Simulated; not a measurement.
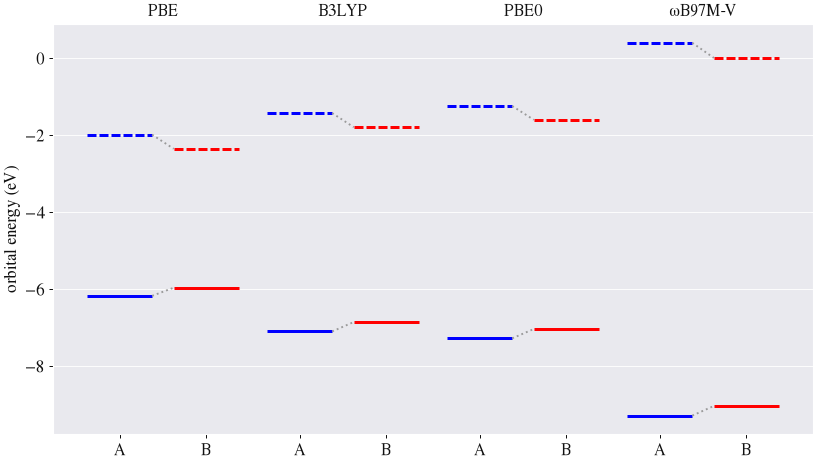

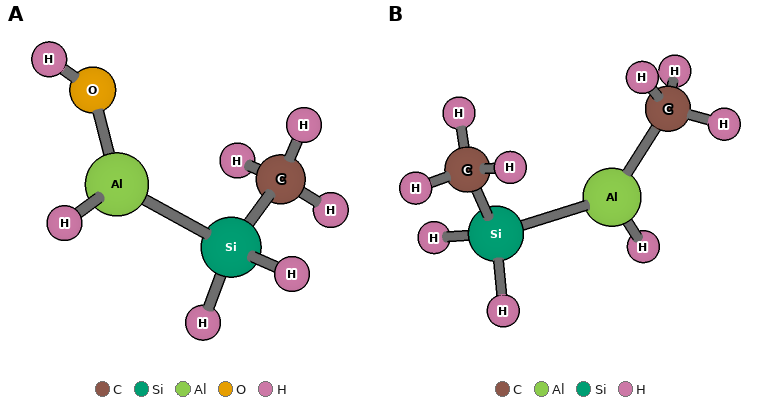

One change: A, CH₇AlOSi (SMILES C[SiH2][AlH][OH]), becomes B, C₂H₉AlSi (SMILES [CH3][AlH][SiH2]C). OH on Al is replaced by CH₃. HOMO (solid) and LUMO (dashed) computed in def2-TZVPP at PBE0-D4/def2-TZVP geometries, both minima by their frequencies, gas phase. Empty levels above zero depend strongly on the basis.

Q: What does the change do to HOMO and LUMO?

A: PBE: the HOMO rises by 0.21 eV, the LUMO falls by 0.37 eV, and the separation goes from 4.19 to 3.61 eV. B3LYP: the HOMO rises by 0.25 eV, the LUMO falls by 0.37 eV, and the separation goes from 5.67 to 5.06 eV. PBE0: the HOMO rises by 0.24 eV, the LUMO falls by 0.36 eV, and the separation goes from 6.04 to 5.43 eV. ωB97M-V: the HOMO rises by 0.25 eV, the LUMO falls by 0.39 eV, and the separation goes from 9.69 to 9.04 eV.

Q: Do the functionals agree on the effect?

A: They agree on the direction for both levels; the HOMO shift lies between 0.21 and 0.25 eV and the LUMO shift between −0.39 and −0.36 eV, while the separations themselves differ by up to 5.5 eV between functionals.

Note: one conformer of each flexible molecule.
